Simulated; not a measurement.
```xyz
9

Cl   -2.4026   -0.5469   -0.5988
C    -0.3237   -0.2327    0.4406
C     0.4567    0.3539   -0.6907
Cl    1.4766   -0.1837    2.0016
H    -0.3345   -1.2900    0.6213
H    -0.8411    0.3961    1.1396
H    -0.1909    0.4943   -1.5568
H     1.2814   -0.3059   -0.9620
H     0.8781    1.3150   -0.3950
```

A transition-state structure; geometry: PBE0-D4/def2-TZVPD.

Level of theory: RKS PBE0-D4/def2-TZVPPD.

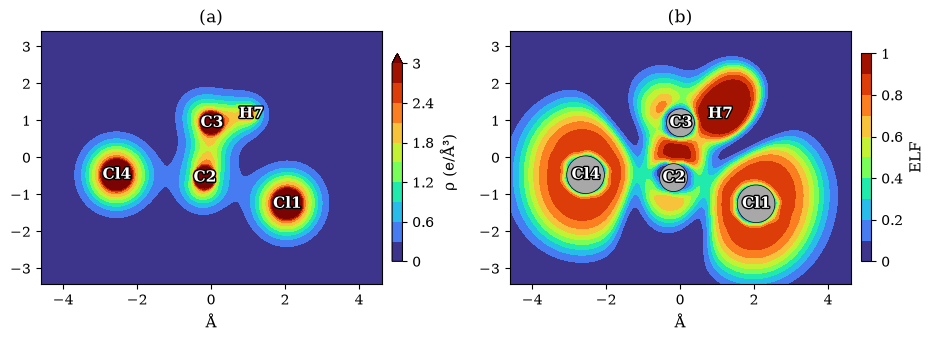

Cl···C2H5···Cl (charge −1). (a) electron density; (b) ELF on the plane of atoms C2, C3 and H7. Grey discs cover the atomic cores in the ELF map.

Question: Read the bonding off the picture.

Answer: The plane passes through Cl, C and H nuclei.
C2···Cl1 (2.35 Å): the density falls to about 0.37 e/Å³ on the way; the ELF peaks at about 0.85 in the valence shell of Cl, 0.8 Å from its nucleus, and is about 0.55 at the midpoint.
C–C (1.49 Å): ρ at the midpoint is about 1.8 e/Å³; the ELF peaks at about 0.95 between the atoms, as expected for localised, covalent bonding.
C–H (1.09 Å): the density is about 2 e/Å³ at the midpoint; the ELF climbs to about 1 towards the hydrogen, as it does in any bond to H; a covalent bond by its length.
C2···Cl1 (2.35 Å): the density falls to about 0.37 e/Å³ on the way; the ELF peaks at about 0.85 in the valence shell of Cl, 0.8 Å from its nucleus, and is about 0.55 at the midpoint.

Time and hardware: the PBE0-D4/def2-TZVPPD run behind this (9 atoms in its input) took 2.9 s of wall time on 4 threads of virtual AMD Turin. Command: `dft run in.yaml --threads 4 --pin off --events-out ev --progress --plain --max-ram 9574MiB`. The host was shared with other jobs. The program was a development build.
